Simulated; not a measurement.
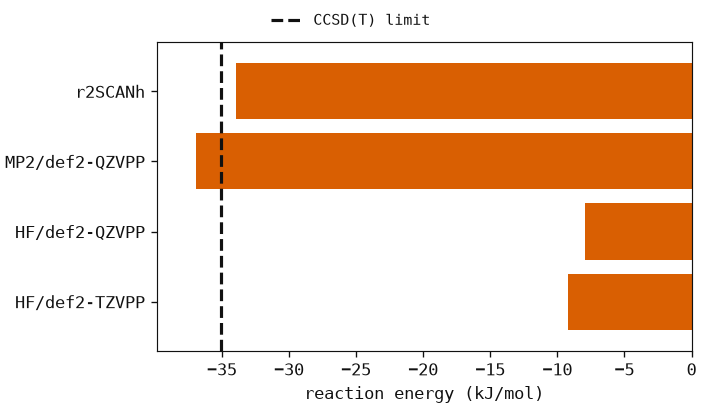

Electronic reaction energy of B₂H₃OF (BOBF) + CH₇NSi (CN[SiH3]) → CH₈BNSi (BN(C)[SiH3]) + BH₂OF (OBF) (SMILES in brackets) at several levels (functionals in def2-TZVPP unless a basis is named), isolated molecules at PBE0-D4 triple-zeta geometries, minima by their frequencies, no zero-point or thermal terms. The line is frozen-core CCSD(T) at the basis limit (MP2 extrapolated from triple and quadruple zeta, plus CCSD(T) less MP2 in a smaller set). The distance of MP2/def2-QZVPP to the limit includes basis error.

Q: Which level comes closest to the line (CCSD(T) limit), and which misses most?

A: Closest r2SCANh (−34.0 kJ/mol), against −35.1 kJ/mol; farthest HF/def2-QZVPP (−8.0 kJ/mol).

Q: What range do the values span, the line included?

A: From −36.9 kJ/mol (MP2/def2-QZVPP) to −8.0 kJ/mol (HF/def2-QZVPP).

Note: one conformer of each flexible molecule.
